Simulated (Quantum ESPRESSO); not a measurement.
# H-GeGe-H chair, 1 layer: electron bands

H-GeGe-H chair, 1 layer; a = 4.066 Å in the plane. The plot shows bands calculated in Quantum ESPRESSO with the PBE functional. Dots are the computed points. Zero is the top of the valence band.

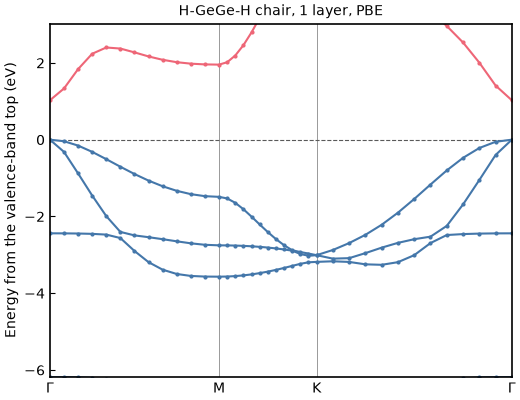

## Questions

1. Where on the path is the highest filled state?
2. Where does the lowest empty state lie?
3. Is the gap on this path direct, and how large is it?

## Answers

1. At Γ.
2. At Γ.
3. Direct, 1.03 eV.

PBE as a rule gives too small a gap, so the measured one is probably larger. The run leaves out spin–orbit coupling, which splits some of these bands by up to a few tenths of an eV.

Measured cost of this study's runs, whether or not they are used above (Quantum ESPRESSO's pw.x, PBE, GeH, 4 atoms, cutoff 40 Ry), all on 4 MPI ranks of Arm Neoverse V1, shared host:

| run | k-mesh | wall time |
| --- | --- | --- |
| SCF | 12×12×1 | 15 s |
| bands at fixed density | – | 13 s |

Each time is that of one step. Some steps read the files of earlier runs, which need not all be listed here.

[This study's Quantum ESPRESSO runs used version 7.5.]
